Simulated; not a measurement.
# Layer-resolved density of states of Nb(110)

The density of states of Nb(110), projected onto the atoms of each layer (PBEsol, 14 × 14 k-points in the plane). Symbols along the top name the layers, the dashed line is the Fermi level. The brightest or darkest 1 % of values share one colour.

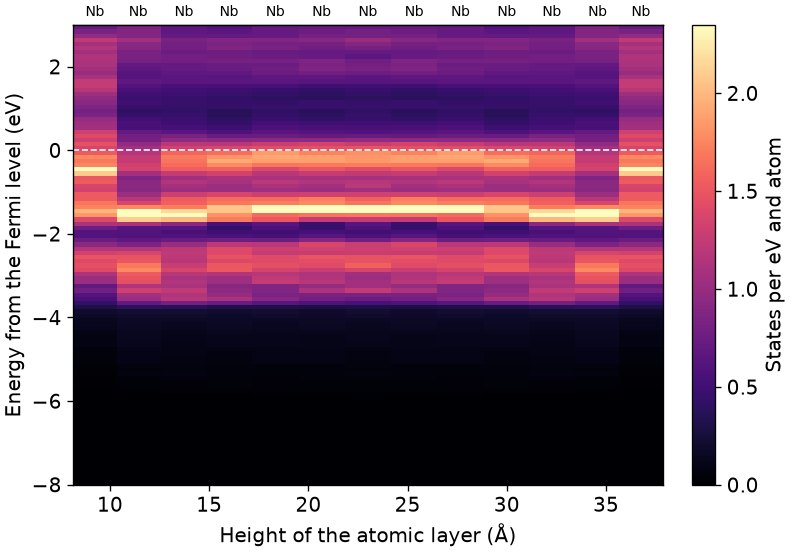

Within 1 eV of the Fermi level the lowest layer holds 1.43 states per eV and atom, the topmost 1.43 and the middle one 1.09. Of the filled states down to −8 eV, those at the surface spread less (root-mean-square width 1.12 eV) than those in the middle (1.19 eV), as atoms with fewer neighbours have narrower bands. Only some of the empty bands were computed, so the map stops below the last of them and may lack states near its top.

The run (SCF, bands and DOS, PBEsol, Nb, 13 atoms, k-mesh 14×14×1, cutoff 420 eV) took 2.2 min on 4 threads of AMD EPYC 9R14 (Zen 4), shared host.
